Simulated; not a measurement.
# Infrared and Raman lines of CdH₂

CdH₂ (space group P3̄m1, No. 164); a = 3.103 Å and c = 4.416 Å. The modes were computed with PBEsol by linear response (a plane-wave cutoff of 420 eV and 9 × 9 × 6 k-points), at the computed lattice constants. Each line is drawn with a width of 6 cm⁻¹, chosen for the plot; the lines are those of transverse modes, and the longitudinal ones of polar modes lie higher.

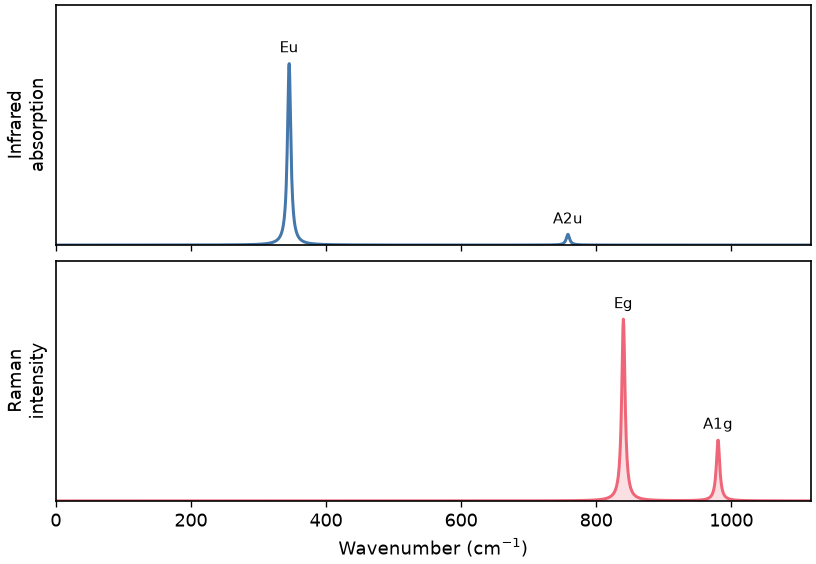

## Read from the plot

1. At which wavenumber is the strongest infrared line?
2. How many lines does the infrared spectrum show, counting those above 3 % of the strongest?
3. Is there a mode that shows in both spectra, and what does that say about the crystal?

## Answers

1. 345.4 cm⁻¹.
2. Two, although there are 6 optical modes at the zone centre.
3. No. That fits a crystal with a centre of inversion.

| frequency (cm⁻¹) | modes | symmetry | infrared (strongest = 100) | Raman (strongest = 100) |
| --- | --- | --- | --- | --- |
| 345.4 | 2 | Eu | 100 | 0 |
| 758.2 | 1 | A2u | 5.9 | 0 |
| 840.3 | 2 | Eg | 0 | 100 |
| 980.4 | 1 | A1g | 0 | 34 |

Away from the zone centre this structure has imaginary frequencies with PBEsol, so it isn't stable at this level.

The structure was drawn up for calculations; no measured crystal of this kind stands behind it.

Measured cost: 2.6 min on 4 threads of Intel Xeon 6975P-C (Granite Rapids), shared host (DFPT phonons and Raman tensors, PBEsol, CdH2, 3 atoms, k-mesh 9×9×6, cutoff 420 eV).
